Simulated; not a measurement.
# K + HBr (KHBr) radical: an exchange reaction of three atoms

Aim: map the energy of K + HBr (the system K + BrH), spin multiplicity 2 over two coordinates, and find its wells, ridges and stiffness.

The runs use an electronic-structure code; UKS PBE0-D4/def2-SVPD.

## (1) The part K radical alone, at the geometry typed

File input.yaml:

```yaml
crystal:
  periodic: [false, false, false]
  atoms:
    - { symbol: K, position_ang: [0.0, 0.0, 0.0] }
magnetization:
  spin_polarized: true
  initial_magnetization: 1
basis:
  gaussian: { orbitals: def2-SVPD }
hamiltonian:
  xc: pbe0
```

The run is started by

```bash
$ dft run input.yaml --threads 1 --pin off --max-ram 2560MiB --backend cpu --events-out ev --progress --plain --runs-dir out
```

The program printed:

```text
Warning: RAYON_NUM_THREADS=1 ignored (pool sized by the plan → 1); use --threads N
Engine: dft, aarch64-unknown-linux-gnu
Functional definition: PBE0
  parameter a = 0.25
  parameter kappa = 0.804
  parameter beta = 0.06672455060314922
  exchange = (1 - a)*pbe_x(kappa = kappa, mu = beta*pi^2/3) + a*exact_x
  correlation = pbe_c(beta = beta)
165 factors; integrals over basis functions are off by at most 5.9e-5 eV
mean field evaluation 1: about -16317.6283 eV, gradient 3.4e-1 eV
mean field evaluation 2: about -16317.6279 eV, gradient 3.4e-1 eV
mean field evaluation 4: about -16317.6344 eV, gradient 6.9e-2 eV
mean field evaluation 8: about -16317.6348 eV, gradient 3.5e-5 eV
mean field -16317.63480384 eV, -599.6620185509 hartree, gradient 3.5e-5 eV, S^2 0.750053; 1 other end points of the search recorded, 0 dependent functions left out
reference -16317.63482772 eV, -599.6620194287 hartree; 10, 9 occupied and 17, 18 virtual orbitals, 165 factors
Total energy: -16317.63482772 eV, -599.6620194287 hartree
```

It took 1.1 s on 1 thread of Arm Neoverse V1, shared host; peak memory 0.092 GiB.

## (2) Reference run: HBr, relaxed

File input.yaml:

```yaml
crystal:
  periodic: [false, false, false]
  atoms:
    - { symbol: H, position_ang: [0.0, 0.0, 0.0] }
    - { symbol: Br, position_ang: [1.51, 0.0, 0.0] }
basis:
  gaussian: { orbitals: def2-SVPD }
hamiltonian:
  xc: pbe0
  dispersion: d4
output:
  forces: true
relax:
  f_tol: 0.003
  max_steps: 120
```

The run is started by

```bash
$ dft run input.yaml --threads 1 --pin off --max-ram 2560MiB --backend cpu --events-out ev --progress --plain --runs-dir out
```

The program printed (excerpt; [...] marks lines left out):

```text
Warning: RAYON_NUM_THREADS=1 ignored (pool sized by the plan → 1); use --threads N
[...]
[... 1 set-up line as earlier in the session ...]
[...]
498 factors; integrals over basis functions are off by at most 5.8e-4 eV
[...]
mean field -70046.09452384 eV, -2574.1464948028 hartree, gradient 2.0e-5 eV, S^2 0.000000; 0 other end points of the search recorded, 0 dependent functions left out
[...]
reference -70046.09455717 eV, -2574.1464960277 hartree; 18, 18 occupied and 31, 31 virtual orbitals, 498 factors
relax step   1: F+E_penalty+E_count = -70046.10007212 eV  Δ(F+E_penalty+E_count) = +0.000e0 eV  max|allowed force component| = 1.838e0 eV/Å  Δτ_max = 0.0000 Å  (22 SCF iters, accepted)
[...]
relax step   4: F+E_penalty+E_count = -70046.18523746 eV  Δ(F+E_penalty+E_count) = +6.981e-7 eV  max|allowed force component| = 7.317e-3 eV/Å  Δτ_max = 0.0002 Å  (17 SCF iters, rejected (line search))
[...]
relax step   5: F+E_penalty+E_count = -70046.18523848 eV  Δ(F+E_penalty+E_count) = -3.194e-7 eV  max|allowed force component| = 6.418e-6 eV/Å  Δτ_max = 0.0001 Å  (16 SCF iters, accepted)
498 factors; integrals over basis functions are off by at most 5.6e-4 eV
mean field -70046.17971811 eV, -2574.1496256348 hartree, gradient 2.9e-6 eV, S^2 0.000000; 1 other end points of the search recorded, 0 dependent functions left out
[...]
reference -70046.17975167 eV, -2574.1496268678 hartree; 18, 18 occupied and 31, 31 virtual orbitals, 498 factors
Total energy: -70046.18527203 eV, -2574.1498297375 hartree
Atom 0 at     0.043150     0.000000    -0.000000 Å, force     0.000006     0.000000     0.000000 eV/Å
Atom 1 at     1.466850    -0.000000     0.000000 Å, force    -0.000006    -0.000000    -0.000000 eV/Å
Dipole moment:    -0.185130     0.000000    -0.000000 e Å
```

Run time: 4.2 s. Hardware: 1 thread of Arm Neoverse V1, shared host; peak memory 0.091 GiB.

Step by step:

```tsv
step	energy from step 1 (eV)	largest force component (eV/Å)
1	0.0000	1.8378
2	-0.0851	0.0747
3	-0.0852	0.0041
4	-0.0852	0.0073
5	-0.0852	0.0000
```

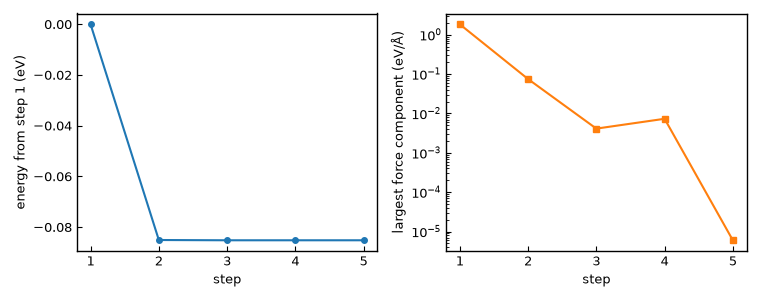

Energy and largest force along the relaxation.

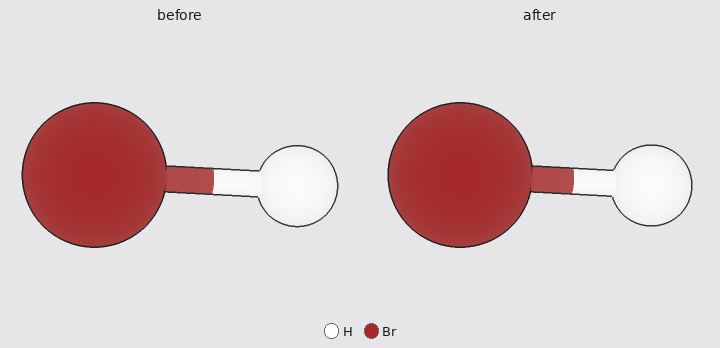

The geometry before (left) and after (right).

The bond:

```tsv
bond	before (Å)	after (Å)	change (Å)
H1–Br2	1.510	1.424	-0.086
```

## (3) The grid

- distance K1–H2: 17 values from 1.872 to 3.872 Å
- distance H2–Br3: 17 values from 1.208 to 3.208 Å

Nothing else is relaxed (the angle K1–H2–Br3 is fixed at 180 degrees). Energies count from K far from the relaxed HBr (each part in its own basis).

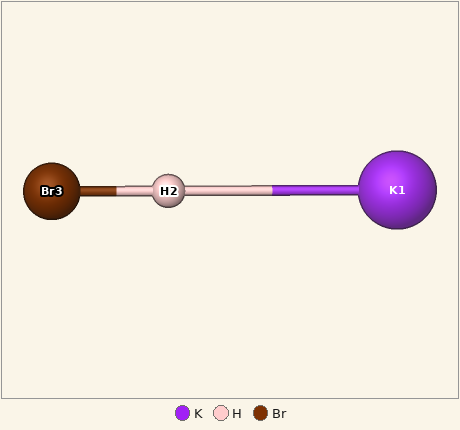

The geometry at distance K1–H2 = 2.819 Å, distance H2–Br3 = 1.435 Å.

Of the runs on the grid, 3 are shown in the steps below; the others differ only in the two coordinates.

## (4) Point distance K1–H2 = 2.819 Å, distance H2–Br3 = 1.435 Å

File input.yaml:

```yaml
crystal:
  periodic: [false, false, false]
  atoms:
    - { symbol: K, position_ang: [-2.819, 0.0, 0.0] }
    - { symbol: H, position_ang: [0.0, 0.0, 0.0] }
    - { symbol: Br, position_ang: [1.435, 0.0, 0.0] }
magnetization:
  spin_polarized: true
  initial_magnetization: 1
basis:
  gaussian: { orbitals: def2-SVPD }
hamiltonian:
  xc: pbe0
  dispersion: d4
output:
  forces: true
```

The run is started by

```bash
$ dft run input.yaml --threads 1 --pin off --max-ram 2560MiB --backend cpu --events-out ev --progress --plain --runs-dir out
```

The program printed (excerpt; [...] marks lines left out):

```text
Warning: RAYON_NUM_THREADS=1 ignored (pool sized by the plan → 1); use --threads N
[...]
[... 1 set-up line as earlier in the session ...]
[...]
733 factors; integrals over basis functions are off by at most 1.3e-3 eV
[...]
mean field -86363.85207302 eV, -3173.8130241620 hartree, gradient 1.1e-5 eV, S^2 0.750221; 2 other end points of the search recorded, 0 dependent functions left out
[...]
reference -86363.85210156 eV, -3173.8130252109 hartree; 28, 27 occupied and 48, 49 virtual orbitals, 733 factors
Total energy: -86363.90074949 eV, -3173.8148129892 hartree
Atom 0 at    -2.819000     0.000000     0.000000 Å, force    -0.382924     0.000000    -0.000000 eV/Å
Atom 1 at     0.000000     0.000000     0.000000 Å, force    -0.437866    -0.000000     0.000000 eV/Å
Atom 2 at     1.435000     0.000000     0.000000 Å, force     0.820791     0.000000    -0.000000 eV/Å
Dipole moment:    -0.666362     0.000000    -0.000000 e Å
```

Run time: 5.9 s. Hardware: 1 thread of Arm Neoverse V1, shared host; peak memory 0.2 GiB.

On the map this point reads −1.9 kcal/mol.

## (5) Grid point distance K1–H2 = 3.553 Å, distance H2–Br3 = 3.208 Å

File input.yaml:

```yaml
crystal:
  periodic: [false, false, false]
  atoms:
    - { symbol: K, position_ang: [-3.553, 0.0, 0.0] }
    - { symbol: H, position_ang: [0.0, 0.0, 0.0] }
    - { symbol: Br, position_ang: [3.208, 0.0, 0.0] }
magnetization:
  spin_polarized: true
  initial_magnetization: 1
basis:
  gaussian: { orbitals: def2-SVPD }
hamiltonian:
  xc: pbe0
  dispersion: d4
output:
  forces: true
```

The run is started by

```bash
$ dft run input.yaml --threads 1 --pin off --max-ram 2560MiB --backend cpu --events-out ev --progress --plain --runs-dir out
```

The program printed (excerpt; [...] marks lines left out):

```text
Warning: RAYON_NUM_THREADS=1 ignored (pool sized by the plan → 1); use --threads N
[...]
[... 1 set-up line as earlier in the session ...]
[...]
731 factors; integrals over basis functions are off by at most 6.5e-4 eV
[...]
mean field -86361.69911336 eV, -3173.7339043539 hartree, gradient 2.0e-5 eV, S^2 0.798735; 7 other end points of the search recorded, 0 dependent functions left out
[...]
reference -86361.69915079 eV, -3173.7339057293 hartree; 28, 27 occupied and 48, 49 virtual orbitals, 731 factors
Total energy: -86361.74836516 eV, -3173.7357143243 hartree
Atom 0 at    -3.553000     0.000000     0.000000 Å, force     0.635711     0.000000     0.000000 eV/Å
Atom 1 at     0.000000     0.000000     0.000000 Å, force    -0.096398    -0.000000    -0.000000 eV/Å
Atom 2 at     3.208000     0.000000     0.000000 Å, force    -0.539313     0.000000     0.000000 eV/Å
Dipole moment:    -5.108961    -0.000000    -0.000000 e Å
```

It took 16 s on 1 thread of Arm Neoverse V1, shared host; peak memory 0.22 GiB.

That is 47.8 kcal/mol from the zero.

## (6) Grid point distance K1–H2 = 3.248 Å, distance H2–Br3 = 1.435 Å

File input.yaml:

```yaml
crystal:
  periodic: [false, false, false]
  atoms:
    - { symbol: K, position_ang: [-3.248, 0.0, 0.0] }
    - { symbol: H, position_ang: [0.0, 0.0, 0.0] }
    - { symbol: Br, position_ang: [1.435, 0.0, 0.0] }
magnetization:
  spin_polarized: true
  initial_magnetization: 1
basis:
  gaussian: { orbitals: def2-SVPD }
hamiltonian:
  xc: pbe0
  dispersion: d4
output:
  forces: true
```

The run is started by

```bash
$ dft run input.yaml --threads 1 --pin off --max-ram 2560MiB --backend cpu --events-out ev --progress --plain --runs-dir out
```

The program printed (excerpt; [...] marks lines left out):

```text
Warning: RAYON_NUM_THREADS=1 ignored (pool sized by the plan → 1); use --threads N
[...]
[... 1 set-up line as earlier in the session ...]
[...]
733 factors; integrals over basis functions are off by at most 1.3e-3 eV
[...]
mean field -86363.88316744 eV, -3173.8141668608 hartree, gradient 6.5e-6 eV, S^2 0.750146; 2 other end points of the search recorded, 0 dependent functions left out
[...]
reference -86363.88319688 eV, -3173.8141679429 hartree; 28, 27 occupied and 48, 49 virtual orbitals, 733 factors
Total energy: -86363.94771084 eV, -3173.8165387870 hartree
Atom 0 at    -3.248000     0.000000     0.000000 Å, force     0.013074     0.000000    -0.000000 eV/Å
Atom 1 at     0.000000     0.000000     0.000000 Å, force    -0.442491     0.000000     0.000000 eV/Å
Atom 2 at     1.435000     0.000000     0.000000 Å, force     0.429417    -0.000000    -0.000000 eV/Å
Dipole moment:    -0.727758     0.000000    -0.000000 e Å
```

Run time: 6.1 s. Hardware: 1 thread of Arm Neoverse V1, shared host; peak memory 0.2 GiB.

That is −2.9 kcal/mol from the zero.

## (7) All points together

289 points were computed. Energies in kcal/mol, from K far from the relaxed HBr (each part in its own basis); the table lists every other line.

```csv
"distance H2–Br3 (Å) ↓, distance K1–H2 (Å) →",1.872,2.006,2.202,2.431,2.684,2.958,3.248,3.553,3.872
3.208,41.8,36.1,32.5,32.6,35.0,38.5,43.1,47.8,52.1
2.889,36.5,31.0,27.4,27.5,30.0,33.6,38.3,43.2,47.8
2.584,30.5,25.0,21.5,21.6,24.1,27.6,32.4,37.4,42.1
2.294,24.6,19.0,15.4,15.3,17.6,20.8,25.4,30.2,34.6
2.020,20.1,14.2,10.1,9.3,10.9,13.4,17.0,20.9,24.5
1.767,17.8,11.4,6.3,4.1,4.1,4.9,7.1,9.5,11.8
1.538,16.5,10.0,4.2,0.7,−1.1,−2.3,−1.9,−1.1,−0.2
1.342,21.6,15.5,9.8,5.9,3.5,1.2,0.6,0.5,0.6
1.208,41.2,35.2,29.6,25.8,23.3,20.9,19.8,19.5,19.5
```

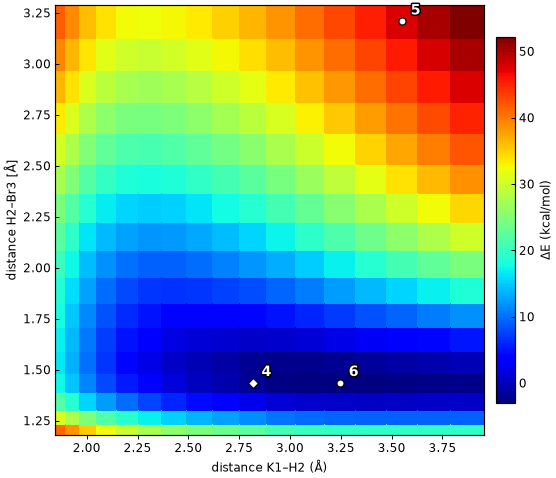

The map; numbers mark the steps of this session that print a point's run. In the figure: one coloured cell a grid point.

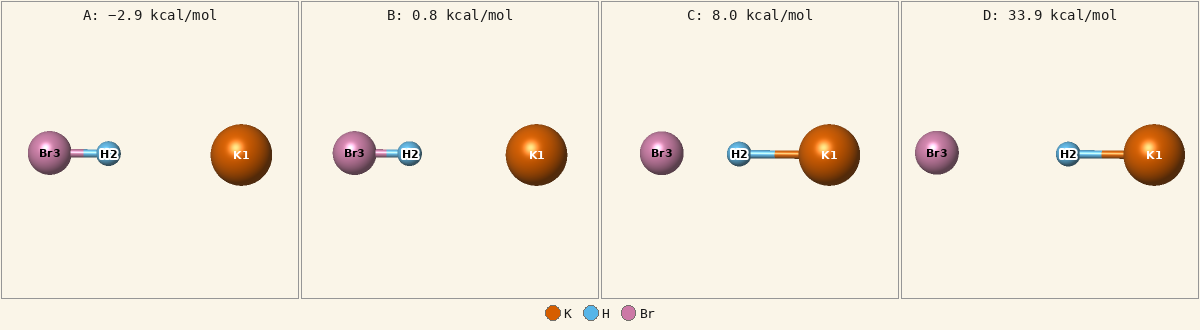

Structures on the grid, at one scale: A at distance K1–H2 = 3.248 Å, distance H2–Br3 = 1.435 Å; B at distance K1–H2 = 3.101 Å, distance H2–Br3 = 1.342 Å; C at distance K1–H2 = 2.202 Å, distance H2–Br3 = 1.891 Å; D at distance K1–H2 = 2.099 Å, distance H2–Br3 = 3.208 Å.

On the same grid, ⟨S²⟩ (ħ²):

```tsv
distance H2–Br3 (Å) ↓, distance K1–H2 (Å) →	1.872	2.006	2.202	2.431	2.684	2.958	3.248	3.553	3.872
3.208	0.766	0.765	0.765	0.766	0.768	0.773	0.782	0.799	0.834
2.889	0.763	0.763	0.762	0.763	0.764	0.766	0.770	0.777	0.790
2.584	0.760	0.760	0.759	0.759	0.759	0.760	0.762	0.765	0.770
2.294	0.757	0.757	0.756	0.756	0.756	0.756	0.756	0.758	0.761
2.020	0.754	0.754	0.754	0.753	0.753	0.753	0.753	0.753	0.754
1.767	0.752	0.752	0.752	0.752	0.751	0.751	0.751	0.751	0.751
1.538	0.750	0.750	0.750	0.750	0.750	0.750	0.750	0.750	0.750
1.342	0.750	0.750	0.750	0.750	0.750	0.750	0.750	0.750	0.750
1.208	0.750	0.750	0.750	0.750	0.750	0.750	0.750	0.750	0.750
```

## (8) Summary of results

| quantity | value |
| --- | --- |
| lowest point | distance K1–H2 = 3.248 Å, distance H2–Br3 = 1.435 Å, −2.9 kcal/mol |
| highest computed point | distance K1–H2 = 3.872 Å, distance H2–Br3 = 3.208 Å, 55.1 kcal/mol above the lowest |
| ⟨S²⟩ (ħ²) | 0.750 at distance K1–H2 = 1.872 Å, distance H2–Br3 = 1.208 Å to 0.834 at distance K1–H2 = 3.872 Å, distance H2–Br3 = 3.208 Å; 0.750 at the lowest point |
| time for the whole task | 36 min on 1 thread, shared host |

**Reading.** The lowest computed point is at distance K1–H2 = 3.248 Å, distance H2–Br3 = 1.435 Å, −2.9 kcal/mol from K far from the relaxed HBr (each part in its own basis). The highest computed point, distance K1–H2 = 3.872 Å, distance H2–Br3 = 3.208 Å, lies 55.1 kcal/mol above the lowest.
